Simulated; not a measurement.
```xyz
6
charge 1, multiplicity 1
Al    0.0380   -1.1507    0.1608
S    -0.4252    1.2155    0.2919
H    -1.0218   -1.7734   -0.7963
H     1.2496   -1.4332    1.0984
H    -0.6804    1.4572   -1.0113
H     0.8399    1.6846    0.2565
```

Work out the structure from the coordinates.

Formula AlH4S(+). As SMILES it reads `[AlH2][SH2+]`. This geometry has Cs symmetry. Coordination: 1 Al trigonal planar; 1 S trigonal pyramidal.

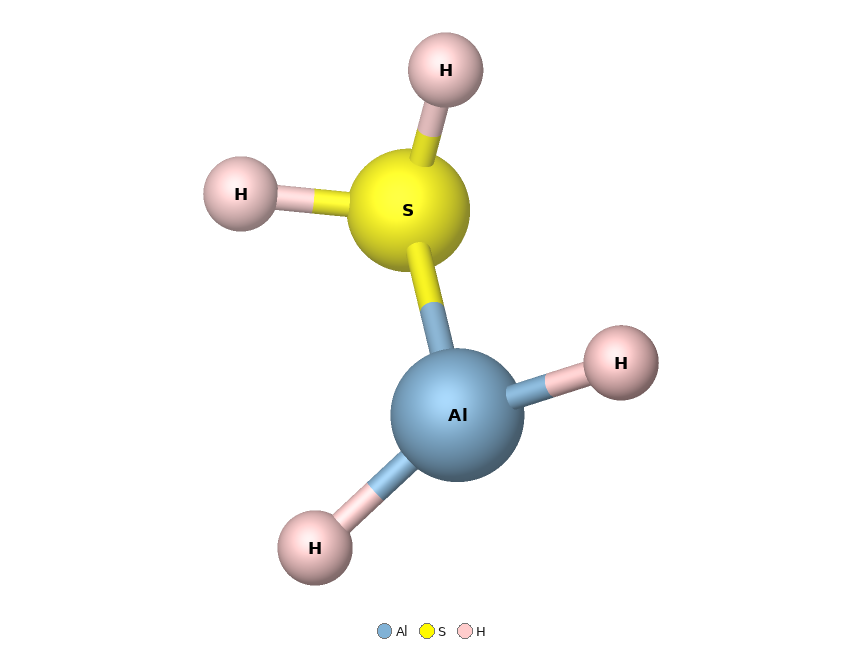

Simulated data, not a measurement (program: the program).

Time and hardware: the wB97M-V/def2-TZVPP run behind this (6 atoms in its input) took 4.7 s on 2 threads of Arm Neoverse V1. The host was shared, and the program was a development build.
